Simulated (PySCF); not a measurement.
# CH5B, SMILES `CB`: electronic structure

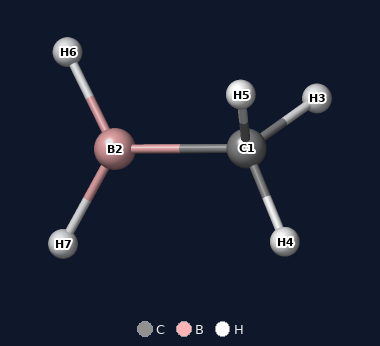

The molecule, with its atoms numbered as below. No frequency check shows the geometry to be a minimum.

Cartesian coordinates (Å):

```
C1       0.6827   -0.0105    0.0004
B2      -0.8828   -0.0054    0.0001
H3       1.0611    0.5295   -0.8690
H4       1.1404   -0.9960    0.0045
H5       1.0630    0.5380    0.8616
H6      -1.4492    1.0190    0.0005
H7      -1.4975   -1.0005   -0.0005
```

### 1. Bonding charge

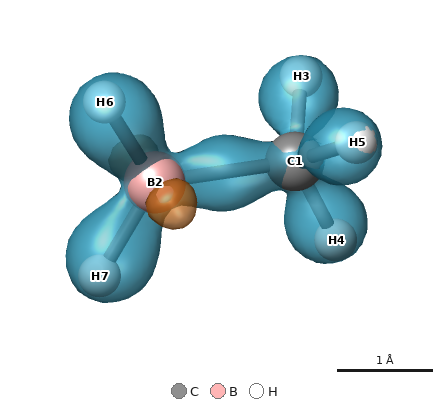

Deformation density (molecule less spherical, spin-averaged free atoms at the same positions), surfaces at ±0.22 e/Å³; light blue: gain, orange: loss.

PySCF calculation, B3LYP/def2-SVPD, gas phase; geometry: GFN2-xTB.

Question: Describe the bonding that the map shows.

Answer: C1–H4: +0.66 e/Å³ at the bond critical point (bond length 1.09 Å). C1–H5 and C1–H3: +0.60 e/Å³ at the bond critical point (bond length 1.09 Å). B2–H7: +0.47 e/Å³ at the bond critical point (bond length 1.17 Å). B2–H6: +0.47 e/Å³ at the bond critical point (bond length 1.17 Å). C1–B2: +0.45 e/Å³ at the bond critical point (bond length 1.56 Å). In all, 1.6 electrons gather in the regions of gain relative to the promolecule.

Question: Where do the Hirshfeld charges lie?

Answer: The highest Hirshfeld charge is on B2 (+0.18 e), the lowest on C1 (−0.17 e).

### 2. Electrostatic potential

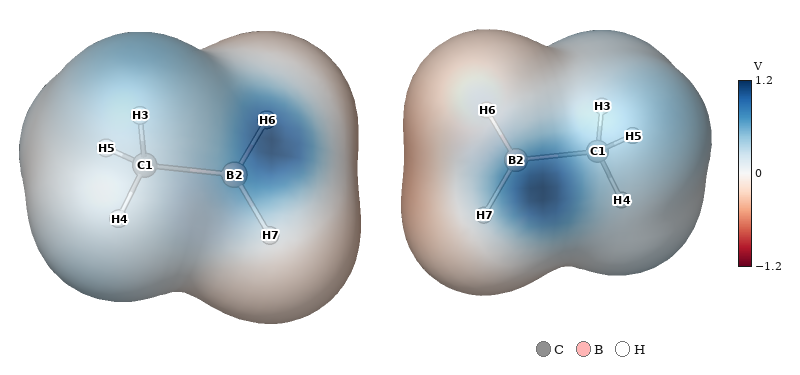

Electrostatic potential on the surface of electron density 0.001 a.u. (back view left, front view right).

Question: Where are the extremes of the potential on the surface?

Answer: Highest: 1.17 V, over B2, off the plane of its three bonds (1.7 Å), and at like points elsewhere. Further maxima include 0.53 V, 1.4 Å from H3, and at like points elsewhere; 0.33 V, 1.4 Å from H4. Lowest: −0.40 V, near H6 (1.70 Å) and H7 (1.88 Å), over B2 (2.1 Å). Further minima include −0.20 V, 1.5 Å from H7; −0.04 V, near H4 (1.73 Å) and H3 (1.95 Å), over C1 (2.0 Å). The surface is sampled at points, so like sites can differ by a few per cent and only the strongest of them is named.

### 3. In an electric field

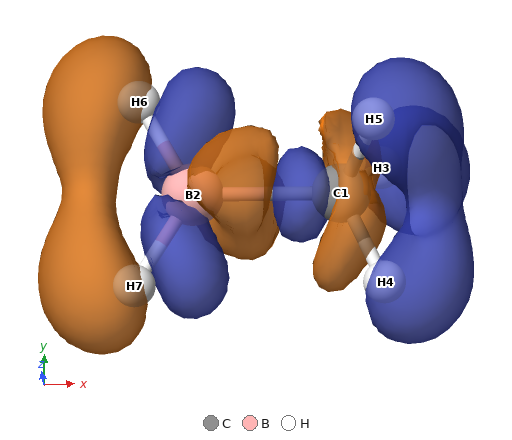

Change of the electron density in a uniform field of 0.21 V/Å, surfaces at ±0.0015 e/Å³ (orange: gain, blue: loss).

Level of theory: B3LYP/def2-SVPD (PySCF), at a geometry from GFN2-xTB.

Question: Along which Cartesian direction does the field point?

Answer: Along +x: electrons gather on the −x side, against the field.

Question: What dipole is induced, and what polarisability does it imply?

Answer: The induced dipole is 0.34 D (along the field); α along this axis, from the fields in both directions, is 33 bohr³ (5.0 Å³).

Question: Which atoms gain and lose the most charge?

Answer: Electrons gather most on B2 (Hirshfeld charge changes by −0.006 e) and leave H4 most (+0.005 e); 0.031 electrons are displaced in all.

### 4. Removing or adding an electron

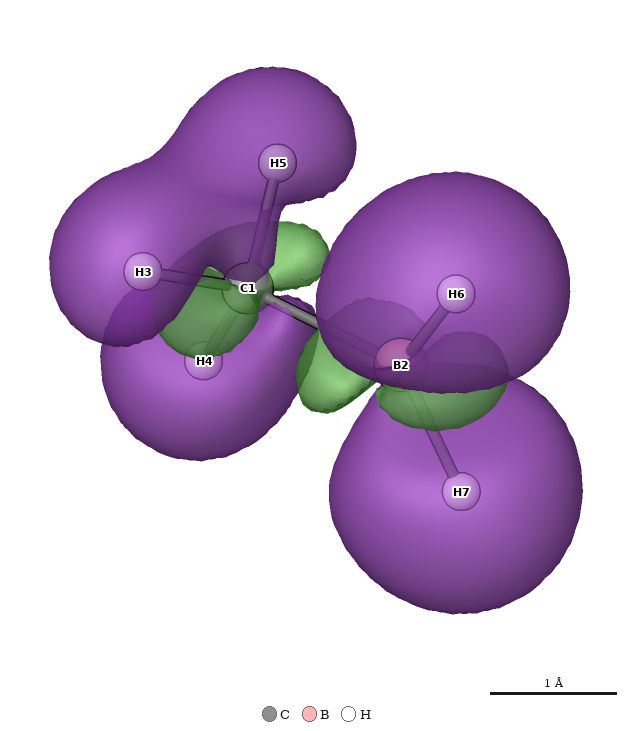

Fukui function f⁻ = ρ(N) − ρ(N−1) at fixed geometry, surfaces at ±0.02 e/Å³ (purple positive, green negative).

Question: Which atoms respond most to the removal of an electron?

Answer: f⁻ (Hirshfeld-condensed) is largest on B2 (0.21), H7 (0.21) and H6 (0.18); the vertical ionisation energy is 11.81 eV. Condensed values hint at sites of electrophilic attack but needn't mark the atom that reacts. Shares this close don't rank the sites. Orbital relaxation makes it negative in places (0.08 e in all).

The PySCF runs shown took 3.7 s, 7.9 s and 42 s on 1 thread of Arm Neoverse V2, on a shared host.
